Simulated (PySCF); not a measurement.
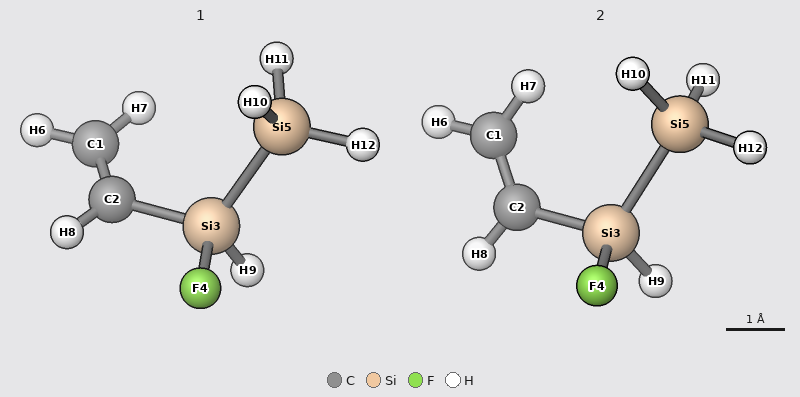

Two geometries of C₂H₇FSi₂, drawn at one scale. One is the start of a relaxation, the other its converged end. The picture is a ball-and-stick view, seen at a tilt.

The calculation used PySCF, PBE0-D3(BJ)/def2-SVP geometry optimisation, gas phase. 

Which one is relaxed?

Answer. Structure 2 is the relaxed one. The start comes from GFN2-xTB. Its atoms were then displaced at random by about 0.01 Å. After 12 geometry steps the energy has fallen by 23.0 kJ/mol. The largest move after the best rigid fit is that of H7, 1.28 Å. Largest moves by element: H 1.28 Å, C 0.46 Å, Si 0.24 Å, F 0.18 Å. Among the contacts that change: Si3–H9 1.436 → 1.495 Å, C1–C2 1.300 → 1.339 Å, C2–H8 1.064 → 1.099 Å, Si5–H12 1.461 → 1.494 Å. Among the angles between lasting bonds that change: Si5–Si3–H9 116.8° → 111.3°, C2–Si3–F4 105.1° → 109.1°, F4–Si3–H9 102.3° → 106.0°. Groups turn about C2–Si3 by about 50°, Si3–Si5 by about 20°.

Timing: the PBE0-D3(BJ)/def2-SVP geometry optimisation behind this (12 atoms in its input) needed 76 s (wall time) on one thread of Arm Neoverse V1, with a peak memory of 0.47 GiB. The host was shared with other jobs.
